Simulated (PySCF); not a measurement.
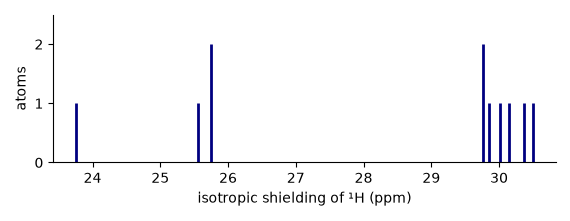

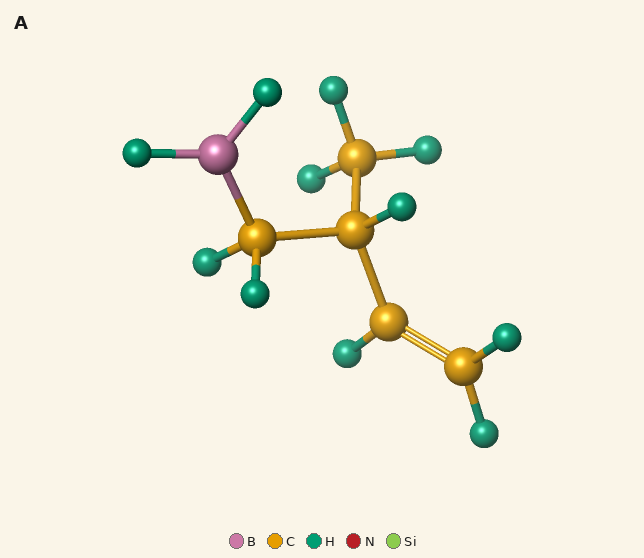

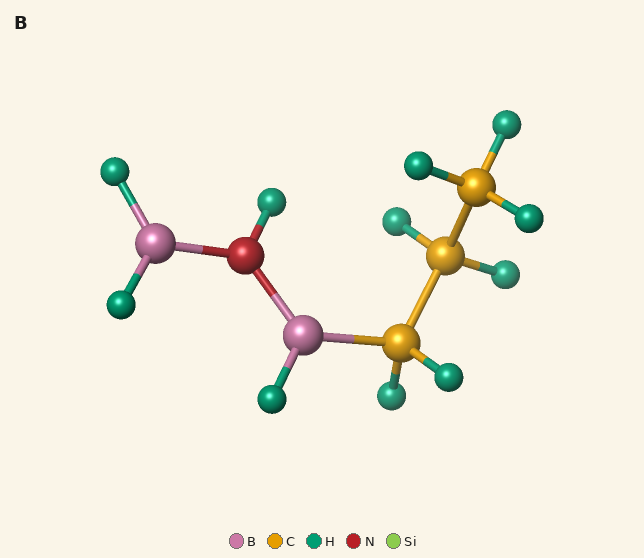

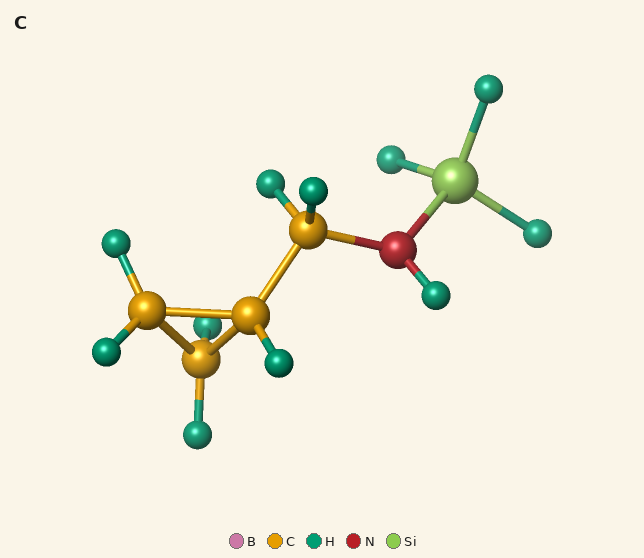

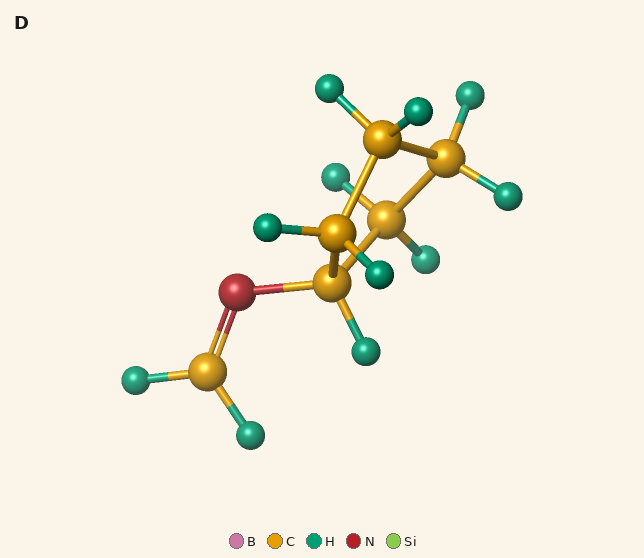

The sticks are computed shieldings of one of the molecules, for one fixed geometry (PBE0-D3(BJ)/def2-SVP) without averaging over rotations. Low shielding means a high chemical shift. Method: GIAO PBE0/pcSseg-1 NMR shielding, non-relativistic, IEF-PCM cyclohexane (PySCF 2.14.0).

> Match the spectrum to a structure.

B, `BNBCCC`. Its 11 H atoms give lines at 23.76, 25.56, 25.76 (2 atoms), 29.76 (2 atoms), 29.85, 30.01, 30.15, 30.37, 30.50 ppm.

Time and hardware: 4 timed runs behind this (PBE0/pcSseg-1 NMR shielding; inputs of 17 to 18 atoms) took 40 to 66 s of wall time each, on one thread (processor not recorded).
